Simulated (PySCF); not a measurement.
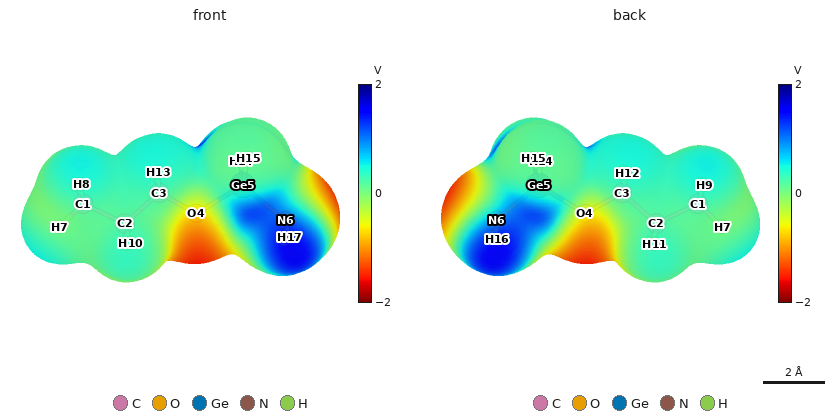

Figure 1: C3H11GeNO (SMILES CCC[O][GeH2][NH2]). The molecular electrostatic potential painted on the density surface at 0.002 e/bohr³, seen from the front and from behind; red is negative and blue positive.

Geometry: PBE0-D3(BJ)/def2-SVP.

Computed with B3LYP/def2-SVPD, SCF density, gas phase (PySCF 2.14.0).

```yaml
atoms:
  - { symbol: C, position_ang: [-2.9621, 0.1064, -0.1397] }
  - { symbol: C, position_ang: [-1.6137, -0.5925, -0.0961] }
  - { symbol: C, position_ang: [-0.4462, 0.3723, -0.0305] }
  - { symbol: O, position_ang: [0.7566, -0.3464, 0.0110] }
  - { symbol: Ge, position_ang: [2.3232, 0.5198, 0.0412] }
  - { symbol: N, position_ang: [3.6805, -0.6851, 0.0561] }
  - { symbol: H, position_ang: [-3.7885, -0.6180, -0.1911] }
  - { symbol: H, position_ang: [-3.1241, 0.7283, 0.7557] }
  - { symbol: H, position_ang: [-3.0470, 0.7661, -1.0184] }
  - { symbol: H, position_ang: [-1.5513, -1.2635, 0.7767] }
  - { symbol: H, position_ang: [-1.4782, -1.2316, -0.9846] }
  - { symbol: H, position_ang: [-0.4821, 1.0485, -0.9120] }
  - { symbol: H, position_ang: [-0.5584, 1.0227, 0.8637] }
  - { symbol: H, position_ang: [2.4259, 1.3710, -1.2391] }
  - { symbol: H, position_ang: [2.3894, 1.3599, 1.3308] }
  - { symbol: H, position_ang: [3.7319, -1.2751, -0.7700] }
  - { symbol: H, position_ang: [3.7134, -1.2767, 0.8818] }
```

> Where is the surface potential most negative and most positive?

The most negative region (about −1.5 V) lies over O4, the most positive (about +1.5 V) over H16 and H17. O4 is a likely acceptor of a hydrogen bond.

Time and hardware: the TDDFT B3LYP/def2-SVPD run behind this (17 atoms in its input) took 55 s (wall time) on one thread of Arm Neoverse V1, with a peak memory of 0.98 GiB. The host was shared with other jobs, which can slow a run.
